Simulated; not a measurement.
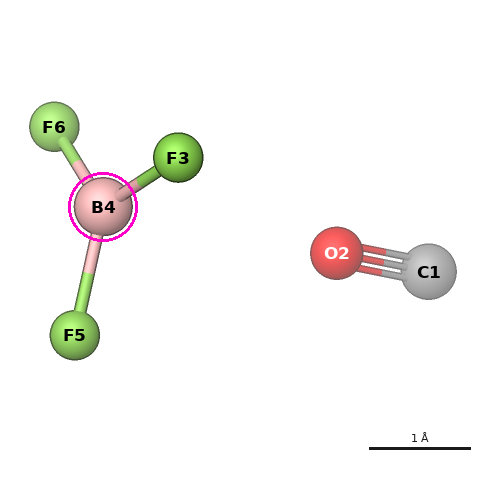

Orthographic view. Depth is shown by fading: the farther an atom, the more it takes the colour of the background. Computed geometry: PBE0-D4/def2-TZVP optimisation.

Which atoms are bonded to the circled atom?

Answer. The circled atom is B4; it is bonded to F3, F5, F6.

Which atom is nearest the viewer?

Answer. F3, 1.6 Å in front of the mean position.

Of B4 and F6, which is nearer the viewer?

Answer. B4; the bond to F6 points away from the viewer, so it looks shorter than its 1.31 Å.

Which atom is farthest from the viewer?

Answer. C1, 1.6 Å behind the mean position.

Timing: the PBE0-D4/def2-TZVP relaxation behind this (6 atoms in its input) took 21 s on 4 threads of Intel Xeon Platinum 8488C. The host was shared, so the time is rough. The program was a development build.
